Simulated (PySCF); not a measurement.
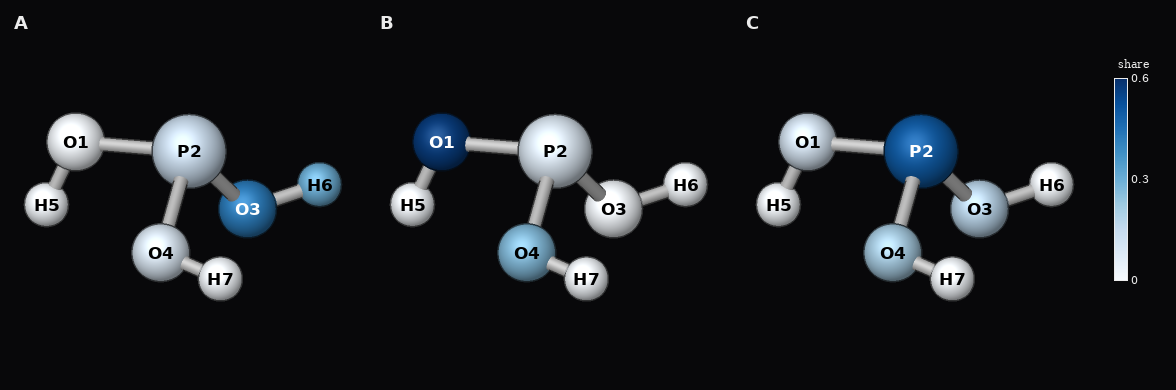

Each panel colours the atoms by their Löwdin share in one orbital (up to four of the largest shares; other atoms are shown as zero). Geometry: a distorted geometry made from a computed GFN2-xTB structure, not a minimum. Computed with PBE0/def2-SVPD (PySCF 2.14.0).

Question: The panels show the HOMO−2, HOMO, LUMO, in some order. Which is which?

Answer: A: LUMO, −0.18 eV; O3 0.43, H6 0.30, P2 0.12, O4 0.07
B: HOMO−2, −9.90 eV; O1 0.57, O4 0.26, P2 0.07
C: HOMO, −7.34 eV; P2 0.50, O4 0.20, O3 0.17, O1 0.09

Time and hardware: the TDDFT PBE0/def2-SVPD run behind this (7 atoms in its input) needed 4.8 s on one thread of Intel Xeon Platinum 8559C, with a peak memory of 0.49 GiB. The host was shared, so the time is rough.
